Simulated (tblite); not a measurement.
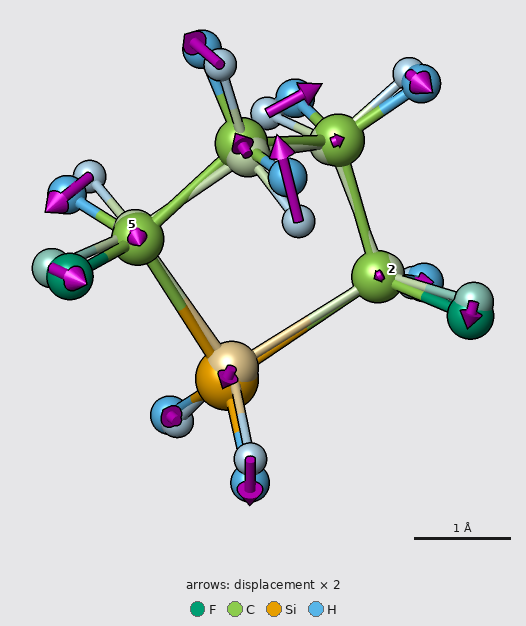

A relaxation of C4H8F2Si. The starting structure is drawn faded, the final one solid; purple arrows show the displacements, magnified 2 times. The two geometries are superimposed by the best rigid fit.

A ball-and-stick model, seen from a free direction.

The calculation used tblite, GFN2-xTB geometry optimisation, gas phase. 

Q: Which element moves most?

A: Hydrogen: up to 0.50 Å, against 0.32 Å for fluorine.

Q: What happened in the run?

A: The energy falls by 57.3 kJ/mol in 68 geometry steps. The largest move after the best rigid fit is that of an H atom, 0.50 Å. By element the largest moves are H 0.50 Å, F 0.32 Å, C 0.17 Å, Si 0.14 Å. Some distances before and after: C–Si 1.877 → 1.929 Å, C–H 1.128 → 1.092 Å, C–F 1.361 → 1.387 Å, C–C 1.513 → 1.528 Å. Among the angles between lasting bonds that change: F–C–H 115.0° → 104.8°, F–C–H 113.7° → 105.0°, C–C–Si 96.6° → 105.1°. Among other motions, torsion angles change about C–C by about 20°. Cost: 0.4 s on 1 thread of Arm Neoverse V1, on a shared host.
